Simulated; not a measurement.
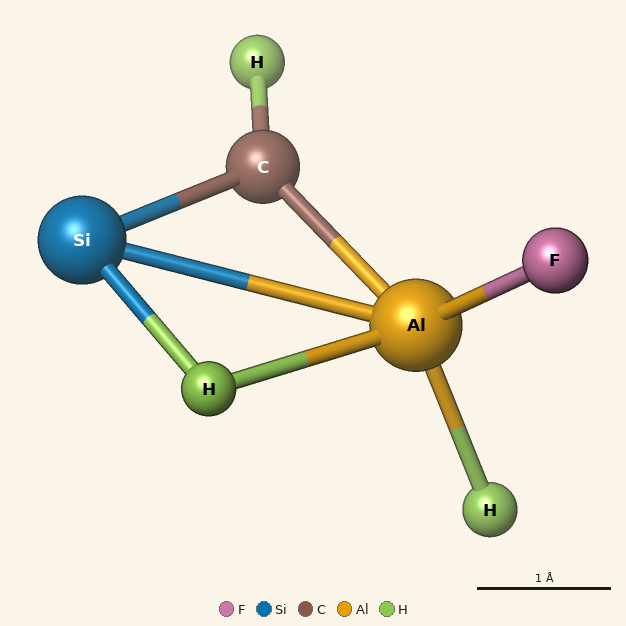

Depth is shown by fading: the farther an atom, the more it takes the colour of the background. Charge −1, singlet. The computed structure is the end point of a PBE0-D4/def2-TZVPD optimisation. No frequency run is at hand to confirm it as a minimum. Masses are those of the most abundant isotopes; constants are for the rigid equilibrium geometry.

Question: Classify the rotor and give the rotational constants (GHz).

Answer: An asymmetric top (C1): A = 11.6, B = 2.49, C = 2.35 GHz. Ray's parameter κ is −0.97, close to the prolate limit.

The PBE0-D4/def2-TZVPD run behind this (7 atoms in its input) took 28 s on 2 threads of Arm Neoverse V2. The host was shared, so the time is rough. The program was a development build.
